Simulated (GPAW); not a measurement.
# Charge redistribution in LiPd

LiPd in the cubic space group Pm3̄m, with a = 2.997 Å. Plotted is the density by PBE in GPAW (a 550 eV cutoff and 8 × 8 × 8 k-points) minus the superposed densities of free spherical atoms, in a plane that holds the shortest Pd–Li distance. The cell and the atoms were relaxed with PBE first. Red marks more electrons than in the free atoms, blue fewer; grey discs hide the 0.65 Å about each nucleus in or near the plane. Values under −0.09 e/Å³, found near nuclei, share the last colour.

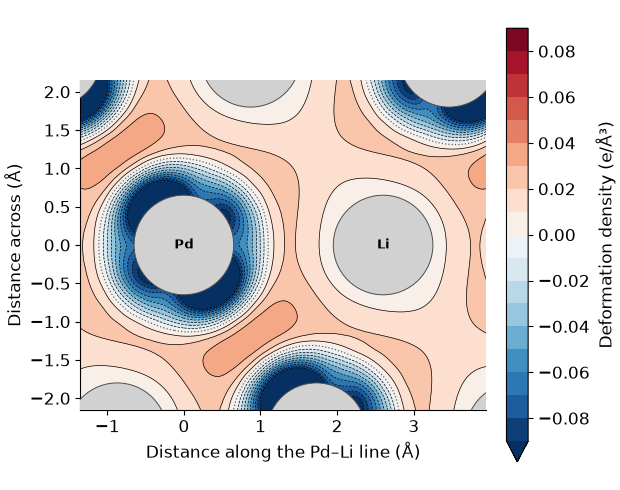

Pd and Li are 2.60 Å apart, and the deformation density between them is highest about halfway, at 0.022 e/Å³. There is no strong ridge between the nuclei, as is usual for metals, whose bonding electrons are spread over the whole crystal. In the whole cell, more than half an ångström from the nuclei, the deformation density runs from −0.327 to 0.040 e/Å³. The run says nothing on whether this crystal structure is the stable one.

Unless a measurement is named, the values are calculated.

Cost of the run (GPAW, SCF and density, PBE, LiPd, 2 atoms, k-mesh 8×8×8, cutoff 550 eV): 32 s of wall time on 1 thread of Intel Xeon at 2.80GHz (Skylake/Cascade Lake), shared host.
